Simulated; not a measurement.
## CH9B2NSi: single-point calculation

- system: CH9B2NSi, multiplicity 2
- method: UKS BLYP-d3bj/6-31++G**

The geometry comes from this level: PBE0-D4/def2-TZVP.

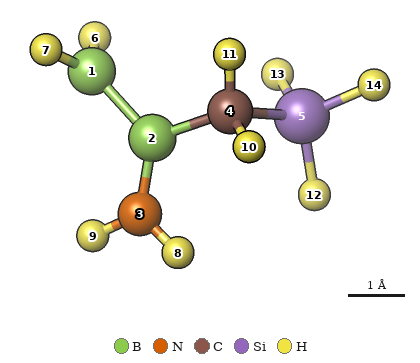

Figure 1. The input geometry (ball-and-stick view, seen on its broad side; atoms are numbered from 1 in the order of the input).

### The input
```yaml
crystal:
  periodic: [false, false, false]
  atoms:
    - {symbol: B, position_ang: [-0.149609, 1.215397, 1.795949]}
    - {symbol: B, position_ang: [-0.667594, 0.287387, 0.502673]}
    - {symbol: N, position_ang: [-1.770654, 0.578864, -0.306862]}
    - {symbol: C, position_ang: [0.194215, -1.001294, 0.173908]}
    - {symbol: Si, position_ang: [1.325108, -0.669012, -1.284893]}
    - {symbol: H, position_ang: [0.751754, 2.003468, 1.701164]}
    - {symbol: H, position_ang: [-0.583629, 1.061198, 2.905404]}
    - {symbol: H, position_ang: [-2.045708, 0.003766, -1.086808]}
    - {symbol: H, position_ang: [-2.358865, 1.384083, -0.185485]}
    - {symbol: H, position_ang: [-0.448033, -1.848694, -0.094870]}
    - {symbol: H, position_ang: [0.824242, -1.325301, 1.008523]}
    - {symbol: H, position_ang: [0.519330, -0.440921, -2.516030]}
    - {symbol: H, position_ang: [2.158172, 0.540006, -1.045470]}
    - {symbol: H, position_ang: [2.238271, -1.817947, -1.538402]}
basis:
  gaussian: {orbitals: "6-31++G**"}
magnetization: {spin_polarized: true, initial_magnetization: 1}
hamiltonian: {xc: {name: BLYP}, dispersion: d3bj}
scf: {lower_state_search: full}
output: {forces: true}
```

Launch command:
```bash
dft run in.yaml --threads 4 --pin off --events-out ev --progress --plain --max-ram 10444MiB
```

### Log
```
Error: a molecule whose nuclei and cores have a total charge of 46 cannot have a net charge of 0 together with 1 unpaired electrons
```

### What the run reported

```tsv
quantity	value
outcome	refused by the program
hardware	4 threads of Arm Neoverse V2, 23 GiB of memory available, shared host
```

### Diagnosis

A setting was made wrong on purpose: the charge and multiplicity don't fit the number of electrons. The program refused the input: “a molecule whose nuclei and cores have a total charge of 46 cannot have a net charge of 0 together with 1 unpaired electrons”

Timing: the run behind this (14 atoms in its input) lasted 0.05 s of wall time on 4 threads of Arm Neoverse V2. The machine was shared with other jobs. The program was a development build.
